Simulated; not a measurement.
Abstraction of Cl: GeH2(CH3)Cl + SiH3(SiH2) → GeH2(CH3) + SiH2(SiH3)Cl

Species: GeH2(CH3)Cl, singlet; SiH3(SiH2), doublet; GeH2(CH3), doublet; SiH2(SiH3)Cl, singlet. A radical takes Cl: the energy is the difference in strength between the Ge–Cl bond broken and the Si–Cl bond made.

Shapes, held fixed at every level: PBE0-D4/def2-TZVP. Programs: an electronic-structure code. The zero-point and thermal change to 298 K, harmonic and unscaled (PBE0-D4/def2-TZVP), is +0.4 kJ/mol.

```
               level                    kind  ΔH(298 K) (kJ/mol)  less CCSD(T)/def2-TZVPP core time (sum over the molecules)
r2SCAN-D4/def2-TZVPP                meta-GGA               -15.9                     -0.8                               49 s
 B3LYP-D4/def2-TZVPP           global hybrid               -20.8                     -5.7                               36 s
 BHLYP-D4/def2-TZVPP           global hybrid               -20.5                     -5.4                               26 s
  wB97X-V/def2-TZVPP  range-separated hybrid               -19.7                     -4.6                               77 s
   B2PLYP/def2-TZVPP           double hybrid               -19.7                     -4.6                               40 s
     CCSD/def2-TZVPP   coupled cluster or CI               -15.4                     -0.3                                  –
  CCSD(T)/def2-TZVPP   coupled cluster or CI               -15.1                      0.0                            7.3 min
```

The highest level, CCSD(T)/def2-TZVPP, gives ΔH(298 K) = -15.1 kJ/mol; the levels span -20.8 to -15.1. The column of differences is taken from that level and isn't an error. No measured value is set beside it here. Open shells run unrestricted unless RO is named. Relativity is left out for Ge unless named. Correlated rows may include outer-core shells of Ge, which these sets cover unevenly. Core time is wall time times threads, on shared x86 and Arm servers, and rough.

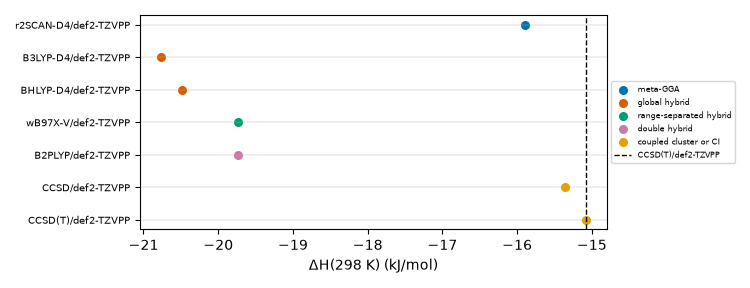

The values of the table, level by level.

Timing: 28 timed runs behind this (inputs of 7 to 8 atoms) took 2.5 s to 1.7 min of wall time each (median 6.3 s), on 2 threads (processor not recorded). Of these: BHLYP-D4/def2-TZVPP single point (4 runs), 2.5 to 4.6 s each; B3LYP-D4/def2-TZVPP single point (4 runs), 3 to 5.5 s each; r2SCAN-D4/def2-TZVPP single point (4 runs), 3.9 to 9 s each; wB97X-V/def2-TZVPP single point (4 runs), 7.5 to 14 s each; CCSD(T)/def2-TZVPP single point (4 runs), 23 to 81 s each; PBE0-D4/def2-TZVP vibrational analysis (4 runs), 59 s to 1.7 min each. Each time covers all that its run computed. The program was a development build.
